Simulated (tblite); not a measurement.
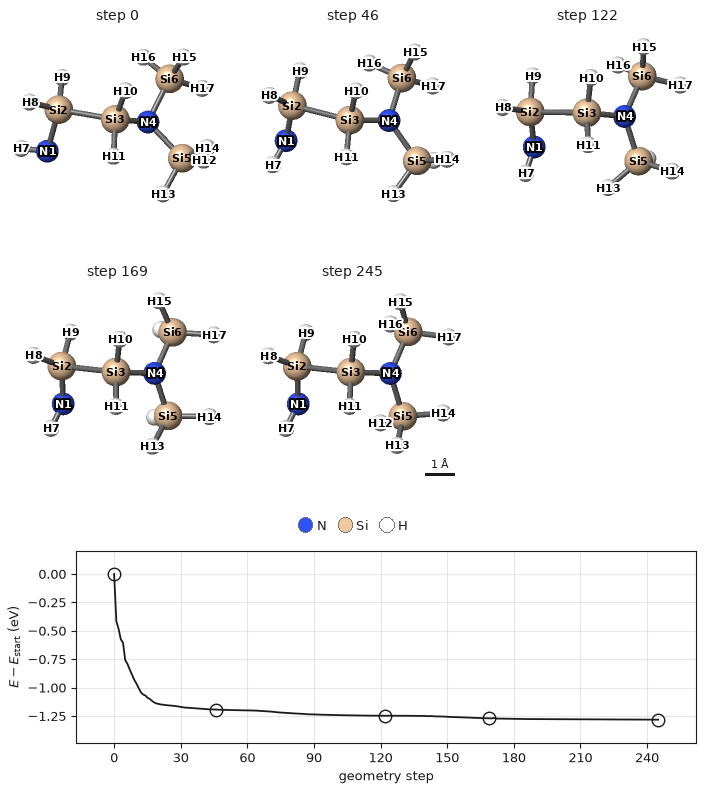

Frames of a relaxation of Si4N2H11 (multiplicity 2), marked on the history of the run. A ball-and-stick model, seen at a tilt.

Level of theory: tblite, GFN2-xTB geometry optimisation, gas phase. 

> Describe the path.

The energy falls by 1.281 eV in 245 geometry steps. The largest move after the best rigid fit is that of H12, 2.11 Å. Largest moves by element: H 2.11 Å, N 0.65 Å, Si 0.62 Å. Near-neighbour distances that change, for instance: Si2–Si3 2.218 → 2.388 Å, N1–Si2 1.807 → 1.638 Å, Si3–N4 1.766 → 1.727 Å, N4–Si6 1.772 → 1.749 Å. Bond angles that change, for instance: N1–Si2–H8 110.3° → 127.9°, Si3–Si2–H8 113.9° → 99.9°, Si2–N1–H7 110.4° → 123.7°. Among other motions, groups turn about N1–Si2 by about 90°. From step 0 to 46: H7 moves most (0.89 Å), energy −1.192 eV. From step 46 to 122: H12 moves most (0.80 Å), energy −0.054 eV. From step 122 to 169: H14 moves most (0.92 Å), energy −0.023 eV. From step 169 to 245: H12 moves most (0.43 Å), energy −0.011 eV.

```json
{"step": "0", "E − E(0), eV": "0.0000"}
{"step": "1", "E − E(0), eV": "-0.4145"}
{"step": "2", "E − E(0), eV": "-0.4815"}
{"step": "3", "E − E(0), eV": "-0.5731"}
{"step": "4", "E − E(0), eV": "-0.6047"}
{"step": "5", "E − E(0), eV": "-0.7569"}
{"step": "6", "E − E(0), eV": "-0.7898"}
{"step": "7", "E − E(0), eV": "-0.8390"}
{"step": "8", "E − E(0), eV": "-0.8820"}
{"step": "9", "E − E(0), eV": "-0.9274"}
{"step": "10", "E − E(0), eV": "-0.9619"}
{"step": "22", "E − E(0), eV": "-1.1490"}
{"step": "35", "E − E(0), eV": "-1.1780"}
{"step": "47", "E − E(0), eV": "-1.1931"}
{"step": "59", "E − E(0), eV": "-1.1991"}
{"step": "72", "E − E(0), eV": "-1.2125"}
{"step": "84", "E − E(0), eV": "-1.2284"}
{"step": "97", "E − E(0), eV": "-1.2384"}
{"step": "109", "E − E(0), eV": "-1.2435"}
{"step": "121", "E − E(0), eV": "-1.2459"}
{"step": "134", "E − E(0), eV": "-1.2468"}
{"step": "146", "E − E(0), eV": "-1.2522"}
{"step": "158", "E − E(0), eV": "-1.2614"}
{"step": "171", "E − E(0), eV": "-1.2658"}
{"step": "183", "E − E(0), eV": "-1.2746"}
{"step": "196", "E − E(0), eV": "-1.2762"}
{"step": "208", "E − E(0), eV": "-1.2774"}
{"step": "220", "E − E(0), eV": "-1.2791"}
{"step": "233", "E − E(0), eV": "-1.2802"}
{"step": "245", "E − E(0), eV": "-1.2808"}
```

Cost: the GFN2-xTB geometry optimisation behind this (17 atoms in its input) took 1.9 s of wall time on one thread of Arm Neoverse V2, with a peak memory of 0.18 GiB. The host was shared with other jobs.
